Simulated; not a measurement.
# STM images of two layers of 2H-VSSe

Constant-current images of two layers of 2H-VSSe, simulated with LDA, 24 × 24 k-points in the plane, at a sample bias of −3 V and +3 V. Heights count from the topmost atom.

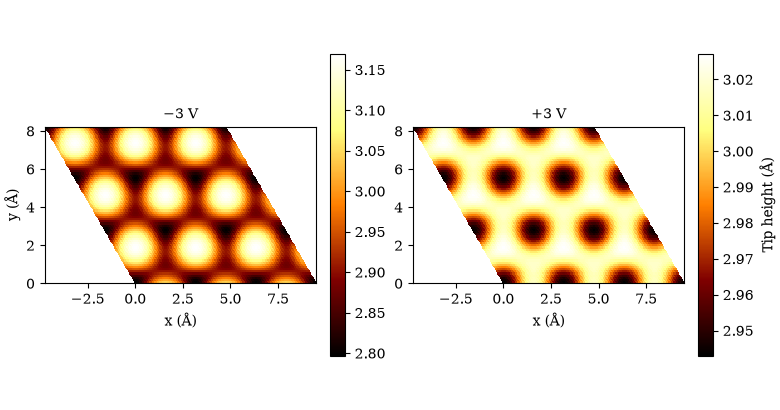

At −3 V, where electrons tunnel out of filled states of the sample, the tip stands highest over an S atom of the outermost layer, and its height varies by 0.37 Å. At +3 V, where electrons tunnel into empty states of the sample, the tip stands highest over an S atom of the outermost layer, and its height varies by 0.08 Å. Both polarities show the maximum at the same kind of site. The images rest on the density of states at the tip's centre (Tersoff–Hamann), without a real tip's shape or forces. Whether such a sheet can be made isn't tested here.

The run (SCF and DOS, LDA, spin-polarised, VSeS, 6 atoms, k-mesh 24×24×1, cutoff 420 eV) took 1.9 min on 4 threads of Intel Xeon Platinum 8259CL at 2.50GHz (Skylake/Cascade Lake), shared host.
